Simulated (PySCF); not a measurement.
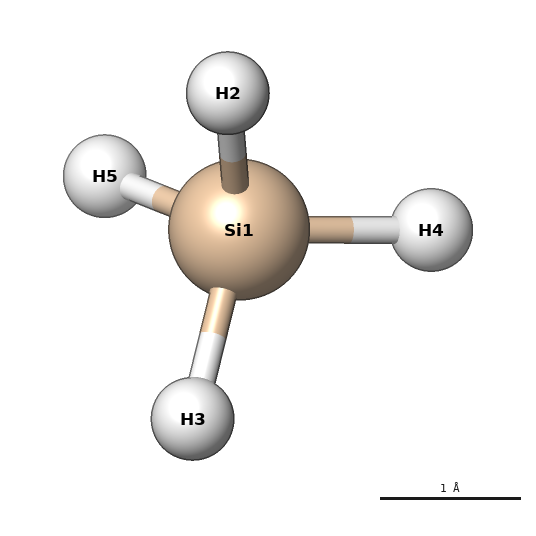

Numbered structure. Computed geometry: PBE0-D4/def2-TZVP optimisation. No frequency run is at hand to confirm it as a minimum.

Estimate the angles H2–Si1–H3.

| angle | degrees |
| --- | --- |
| H2–Si1–H3 | 109.5 |

Cost: the PBE0-D4/def2-TZVP relaxation behind this (5 atoms in its input) took 2.3 s of wall time on 4 threads of Arm Neoverse V2. The host was shared, so the time is rough.
